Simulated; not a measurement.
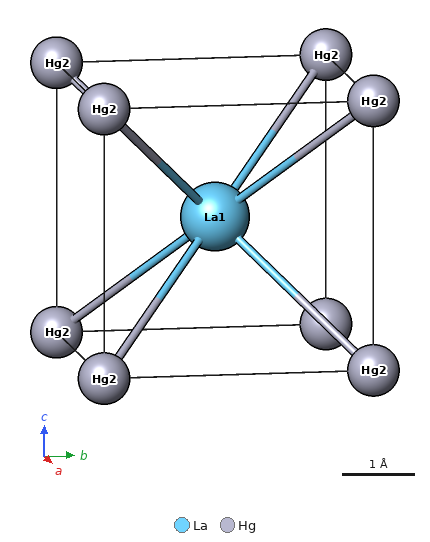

Fig. 1: The input geometry (ball-and-stick view of the cell of the calculation, seen slightly off an axis; atoms are numbered from 1 in the order of the input). An atom can appear more than once, as a periodic image. Near neighbours in the periodic cell (some may lie outside the picture): La has 8 Hg at 3.32 Å; Hg has 8 La at 3.32 Å.

# Geometry relaxation, with input and output: LaHg

LaHg (Pm-3m, 2 atoms in the cell), computed with DFT, PBEsol, all-electron LAPW, scalar-relativistic, no spin polarisation.

It belongs to a series of runs on one base structure; here: cell and atoms relaxed, LAPW. Figures and captions count atoms from 1; the log counts them from 0 in places.

Input file
```yaml
crystal:
  lattice:
    - [3.8376098297, 0.0, 0.0]
    - [0.0, 3.8376098297, 0.0]
    - [0.0, 0.0, 3.8376098297]
  atoms:
    - { symbol: La, position: [0.5, 0.5, 0.5] }
    - { symbol: Hg, position: [0.0, 0.0, 0.0] }
kpoints:
  mp_grid: { grid: [11, 11, 11] }
scf:
  occupations: { method: fermi_dirac, width: 0.05 }
hamiltonian:
  xc: pbesol
  pseudopotentials: { kind: all_electron, lapw: { basis_error: 0.0005 } }
output:
  forces: true
  stress: true
  eigenvalues: true
relax:
  f_tol: 0.005
  max_steps: 12
  cell: {}
```

Run on 1 thread of Arm Neoverse V1, 24 GiB of memory available, shared host.

Run as:
```bash
dft run input.yaml --threads 1 --pin off --max-ram 2048MiB --backend cpu --events-out ev --progress --plain --runs-dir out
```

Log
```
The last accepted step is kept in [file] (removed where the run ends without a failure and the disk answers)
LAPW: plane waves up to 7.011 Å⁻¹, error target 5.0e-4 eV per atom; small_component_spin mean_spin; La in spheres of 1.545 Å, 29 of its electrons in bands, Dirac shells []; Hg in spheres of 1.679 Å, 34 of its electrons in bands, Dirac shells [] (how accurate: hamiltonian.pseudopotentials.lapw.basis_error, Limitations)
Engine: dft, aarch64-unknown-linux-gnu
Pseudopotentials: kind: all_electron
Pseudopotential: La, LAPW, valence charge 29, lapw/all_electron/scalar/gaussian/La, Koelling and Harmon's equation, gaussian nucleus
Pseudopotential: Hg, LAPW, valence charge 34, lapw/all_electron/scalar/gaussian/Hg, Koelling and Harmon's equation, gaussian nucleus
Functional definition: PBEsol
  exchange = pbesol_x
  correlation = pbesol_c
Crystal: 2 atoms, lattice volume = 56.517 Å³
Basis set: ecut = 187.2734422354824 eV, 341 PW (Γ), exchange–correlation at level 2
Bands: 38, of which v1, the nominal top of the filled ones, is band 32 counted from 1 (31 counted from 0)
Symmetry: 48 space group operations
Space group: Pm-3m (ITA 221), of the structure as read, at distance tolerance 3.8e-5 Å
k-points: 56 of 1331
Non-local potential: La, projectors of the file, none
Non-local potential: Hg, projectors of the file, none
Initial density: superposition of atomic densities (chi_scale 0.1, normalization cell, long waves kept (reshape's long-wave potential 0.00 eV rms))
Initial wavefunctions: plane waves of lowest kinetic energy (no species holds an atomic orbital)
Functional: x = pbesol(κ = 0.804, μ = 0.12345679012345678), c = pbesol(β = 0.046)
iter 1 solved again at ethr=5.22e-4 eV; its pass at ethr=1.00e-1 eV (dr2=3.29e-1 eV) is discarded
SCF iter   1: F=—  HF=-764705.494679 eV  |F-HF|=—  |Δ(HF+E_count)|=         —  Δρ=1.60e-2  dr2=3.29e-1  ethr=5.22e-4  ⟨swp⟩=2.1  Hψ=13179  notcnv=0
preconditioner: auto → Kerker (q_TF=auto, 2.778 Å⁻¹)  [metal: Δε(μ)=0.001 eV  Ē_g=9.205 eV  σ=0.050 eV  W_gap=0.01  n_scr=18 (ndim 8)  ℏωp=22.6 eV  f_vac=0.000  D(μ)=2.71/eV (n_scr^D=26)]
iter 2 solved again at ethr=1.76e-5 eV; its pass at ethr=5.22e-4 eV (dr2=1.11e-2 eV) is discarded
SCF iter   2: F=—  HF=-764705.031386 eV  |F-HF|=—  |Δ(HF+E_count)|=   4.63e-1  Δρ=3.64e-3  dr2=1.11e-2  ethr=1.76e-5  ⟨swp⟩=2.0  Hψ=11560  notcnv=0
SCF iter   3: F=—  HF=-764704.940520 eV  |F-HF|=—  |Δ(HF+E_count)|=   9.09e-2  Δρ=3.32e-3  dr2=8.86e-3  ethr=1.76e-5  ⟨swp⟩=3.0  Hψ=7180  notcnv=0
SCF iter   4: F=—  HF=-764704.937412 eV  |F-HF|=—  |Δ(HF+E_count)|=         —  Δρ=2.02e-3  dr2=3.09e-3  ethr=1.41e-5  ⟨swp⟩=2.0  Hψ=6445  notcnv=0
the basis was enlarged: its passes take 59.5 KiB over the memory plan, 1 of 1 planned eigensolver slots
SCF iter   5: F=—  HF=-764704.937520 eV  |F-HF|=—  |Δ(HF+E_count)|=   1.08e-4  Δρ=9.62e-4  dr2=7.03e-4  ethr=4.90e-6  ⟨swp⟩=2.0  Hψ=6447  notcnv=0
SCF iter   6: F=—  HF=-764704.937701 eV  |F-HF|=—  |Δ(HF+E_count)|=   1.81e-4  Δρ=3.38e-4  dr2=1.51e-4  ethr=1.12e-6  ⟨swp⟩=2.0  Hψ=6447  notcnv=0
SCF iter   7: F=—  HF=-764704.937669 eV  |F-HF|=—  |Δ(HF+E_count)|=   3.21e-5  Δρ=2.13e-4  dr2=7.08e-5  ethr=2.39e-7  ⟨swp⟩=2.0  Hψ=6447  notcnv=0
SCF iter   8: F=—  HF=-764704.937652 eV  |F-HF|=—  |Δ(HF+E_count)|=   1.74e-5  Δρ=8.85e-5  dr2=1.17e-5  ethr=1.12e-7  ⟨swp⟩=2.0  Hψ=6447  notcnv=0
SCF iter   9: F=—  HF=-764704.937649 eV  |F-HF|=—  |Δ(HF+E_count)|=   2.40e-6  Δρ=1.72e-5  dr2=1.43e-7  ethr=1.86e-8  ⟨swp⟩=2.2  Hψ=6461  notcnv=0
SCF iter  10: F=-764704.937649 eV  HF=-764704.937649 eV  |F-HF|=6.47e-8  |Δ(HF+E_count)|=   3.88e-7  Δρ=6.42e-6  dr2=6.12e-8  ethr=2.27e-10  ⟨swp⟩=3.0  Hψ=6828  notcnv=0
SCF 1 converged in 10 iterations: F = -764704.937649 eV  dr2 = 6.12e-8
relax step   1: F+E_penalty+E_count = -764704.93764868 eV  Δ(F+E_penalty+E_count) = +0.000e0 eV  max|allowed force component| = 3.155e-30 eV/Å  Δτ_max = 0.0000 Å  P = +0.004 GPa  Ω = 56.517 Å³  (10 SCF iters, accepted)
Initial density: handed on by an earlier stage of this run
Initial wavefunctions: those handed on with the density
iter 1 solved again at ethr=1.76e-10 eV; its pass at ethr=1.00e-1 eV (dr2=1.11e-7 eV) is discarded
SCF iter   1: F=—  HF=-764704.937647 eV  |F-HF|=—  |Δ(HF+E_count)|=         —  Δρ=5.85e-6  dr2=5.45e-8  ethr=1.76e-10  ⟨swp⟩=5.7  Hψ=12784  notcnv=0
preconditioner: auto → Kerker (q_TF=auto, 2.778 Å⁻¹)  [metal: Δε(μ)=0.023 eV  Ē_g=10.233 eV  σ=0.050 eV  W_gap=0.11  n_scr=18 (ndim 8)  ℏωp=22.6 eV  f_vac=0.000  D(μ)=3.38/eV (n_scr^D=32)]
SCF iter   2: F=-764704.937649 eV  HF=-764704.937649 eV  |F-HF|=1.35e-8  |Δ(HF+E_count)|=   1.32e-6  Δρ=3.46e-6  dr2=1.93e-8  ethr=8.66e-11  ⟨swp⟩=2.5  Hψ=6481  notcnv=0
SCF 2 converged in 2 iterations: F = -764704.937649 eV  dr2 = 1.93e-8
relax step   2: F+E_penalty+E_count = -764704.93764871 eV  Δ(F+E_penalty+E_count) = -3.120e-8 eV  max|allowed force component| = 1.627e-30 eV/Å  Δτ_max = 0.0000 Å  P = +0.004 GPa  Ω = 56.517 Å³  stress off target by 4.21e-3 GPa  SCF on the basis re-selected at this cell (its energy is not comparable with the rows above)  (2 SCF iters)
```

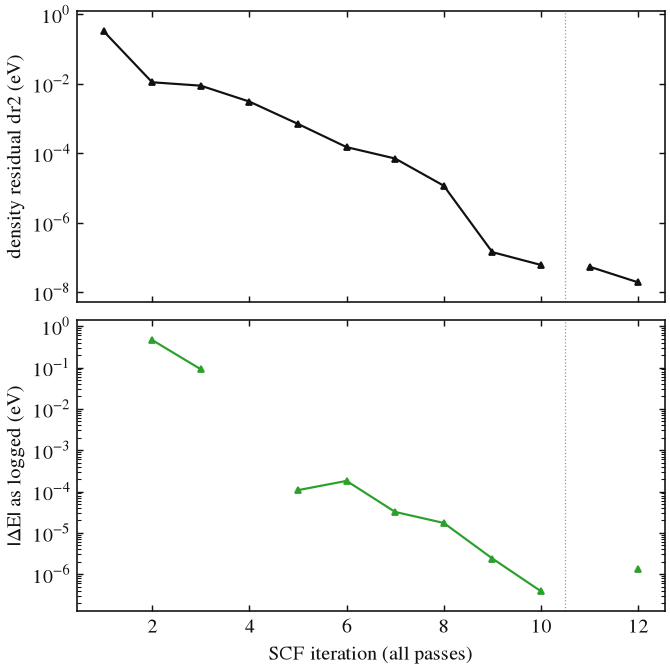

Fig. 2: Convergence of the self-consistent field: density residual dr2 and size of the energy change against the SCF iteration. The dotted lines part the SCF passes of the relaxation: geometry steps, rejected trials and re-solves on a re-selected basis. The passes take 10 and 2 iterations.

```
basis re-selected at this cell: Δ(F+E_penalty+E_count) = -3.120e-8 eV, ΔP = +0.000 GPa vs the last step (what re-selecting the basis moved, after the strain that the cell walked since its last selection, with what the two solves' SCF thresholds leave and, on support functions, any second-order correction that the steps lacked; it is no measure of the basis error at this ecutwfc). This SCF's stress stands 4.21e-3 GPa from its target on what of the cell is left free (relax.cell.stress_tol is 5.00e-2 GPa) and its largest allowed force component is 1.63e-30 eV/Å (relax.f_tol is 5.00e-3 eV/Å): within both
SCF converged after 2 iterations
Free energy (F): -764704.937649 eV
Harris-Foulkes:  -764704.937649 eV  (|F-HF|=1.35e-8)
Internal energy: -764704.911434 eV  (E = F + TS)
E sigma→0 (E₀):  -764704.924542 eV
Entropy (-TS):   -0.026214 eV (-13.107 meV/atom)
Fermi energy:    17.075513 eV
--- Per-component energies (eV) ---
  E_band       = -3748.312200
  E_kinetic    = 857223.012440
  E_xc         = -15449.706877
  E_electrostatic = -1606478.216997  (all electrons and nuclei)
  E_smearing   = -0.026214  (= −TS)
  E_closure    = 0.000000  (closes the sum)
  E_atoms      = -764697.952190  (free atoms, spherical and without spin; not in F)
  Σ components = -764704.937649   (vs F -764704.937649, Δ=0.00e0)
  Basis errors (estimates in eV, not in F): energy 1.5e-4 per atom: plane waves 1.4e-4 (7.2e-5 summed), levels above the bands 5.2e-18, relativity 6.4e-9, radial functions 1.5e-5, core shells 2.7e-8; eigenvalues (radial functions only) 3.8e-7; not estimated: angular momenta, meshes, grids; target (lapw.basis_error) 5.0e-4; muffin-tin radii La 1.545 Å, Hg 1.679 Å
--- Forces (eV/Å), atoms counted from 1 ---
  atom   1  La    -0.00000000     0.00000000    -0.00000000
  atom   2  Hg    -0.00000000     0.00000000    -0.00000000
  max |Σ_I F_I| component: 5.16e-30 eV/Å
--- Stress (GPa, compression-positive) ---
        0.004206       0.000000       0.000000
        0.000000       0.004206      -0.000000
        0.000000      -0.000000       0.004206
  P = ⅓ Tr σ = 0.0042 GPa (0.042 kbar)
--- Band table (eV; the first three rows and the last of 56) ---
  k-point 0: bands = ["-242.3865", "-176.0717", "-176.0717", "-176.0717", "-98.3539", "-80.2167", "-80.2167", "-80.2123", "-80.2123", "-80.2123", "-76.3712", "-76.3631", "-76.3631", "-76.3631", "-76.3566", "-76.3566", "-76.3566", "-46.7165", "-46.7165", "-46.7165", "-15.9459", "0.6398", "0.6398", "0.6398", "9.4453", "9.4453", "9.8927", "9.8927", "9.8927", "9.9764", "17.0215", "17.0215", "18.5537", "18.5537", "18.5537", "18.6626", "18.6626", "18.6626"]
  k-point 1: bands = ["-242.3865", "-176.0717", "-176.0717", "-176.0717", "-98.3539", "-80.2167", "-80.2167", "-80.2123", "-80.2123", "-80.2123", "-76.3712", "-76.3631", "-76.3631", "-76.3631", "-76.3566", "-76.3566", "-76.3566", "-46.7166", "-46.7165", "-46.7165", "-15.9416", "0.5758", "0.6433", "0.6433", "9.4548", "9.4867", "9.8918", "9.8918", "9.8958", "10.1089", "17.0102", "17.0620", "18.4761", "18.5417", "18.5417", "18.6569", "18.6722", "18.6722"]
  k-point 2: bands = ["-242.3865", "-176.0717", "-176.0717", "-176.0717", "-98.3539", "-80.2167", "-80.2167", "-80.2123", "-80.2123", "-80.2123", "-76.3712", "-76.3631", "-76.3631", "-76.3631", "-76.3566", "-76.3566", "-76.3566", "-46.7169", "-46.7165", "-46.7165", "-15.9301", "0.4097", "0.6527", "0.6527", "9.4806", "9.5966", "9.8899", "9.8899", "9.9039", "10.4871", "16.9790", "16.9825", "18.3204", "18.4902", "18.4902", "18.6415", "18.7005", "18.7005"]
  k-point 55: bands = ["-242.3865", "-176.0717", "-176.0717", "-176.0717", "-98.3539", "-80.2166", "-80.2166", "-80.2123", "-80.2123", "-80.2123", "-76.3712", "-76.3631", "-76.3631", "-76.3631", "-76.3566", "-76.3566", "-76.3566", "-46.7177", "-46.7177", "-46.7177", "-15.7952", "0.1379", "0.1379", "0.1388", "9.8248", "9.8524", "9.8524", "10.2289", "10.2289", "13.7549", "14.9580", "14.9580", "15.5611", "18.6900", "18.6900", "18.6951", "18.9324", "18.9395"]
--- Relaxed structure (1 steps of the walk, 1 accepted, 1 SCFs on fresh bases) ---
  F+E_penalty+E_count = -764704.93764871 eV   max|allowed force component| = 1.627e-30 eV/Å   (the final SCF, on the basis selected at the relaxed cell)
  cell:  # Å, volume = 56.5174 Å³
    - [3.8376098297, 0.0, 0.0]
    - [0.0, 3.8376098297, 0.0]
    - [0.0, 0.0, 3.8376098297]
  atoms:
    - { symbol: La, position: [0.5, 0.5, 0.5] }
    - { symbol: Hg, position: [0.0, 0.0, 0.0] }
```

Trajectory as extended XYZ (Å, eV, eV/Å), 2 frames, from step=1 to step=2
```
2
Lattice="3.8376 0.0000 0.0000 0.0000 3.8376 0.0000 0.0000 0.0000 3.8376" Properties=species:S:1:pos:R:3:forces:R:3 step=1 energy=-764704.93765 pressure_GPa=0.00
La    1.9188    1.9188    1.9188    0.0000   0.0000   0.0000
Hg    0.0000    0.0000    0.0000    0.0000   0.0000   0.0000
2
Lattice="3.8376 0.0000 0.0000 0.0000 3.8376 0.0000 0.0000 0.0000 3.8376" Properties=species:S:1:pos:R:3:forces:R:3 step=2 energy=-764704.93765 pressure_GPa=0.00
La    1.9188    1.9188    1.9188    0.0000   0.0000   0.0000
Hg    0.0000    0.0000    0.0000    0.0000   0.0000   0.0000
```

Results in brief

- outcome: converged
- space group (tolerance 0.01 Å): Pm-3m (221)
- electrons in bands (core shells apart): 63
- free energy: −764704.9376 eV
- Fermi energy: 17.076 eV
- pressure: 0.00 GPa
- final volume: 56.52 Å³
- largest force (length of the vector) at the end: under 0.001 eV/Å
- final cell: a = 3.838 Å, b = 3.838 Å, c = 3.838 Å, α = 90.00°, β = 90.00°, γ = 90.00°
- wall time: 38 s
- peak memory: 0.41 GiB

Spin–orbit coupling is left out, which matters for Hg.
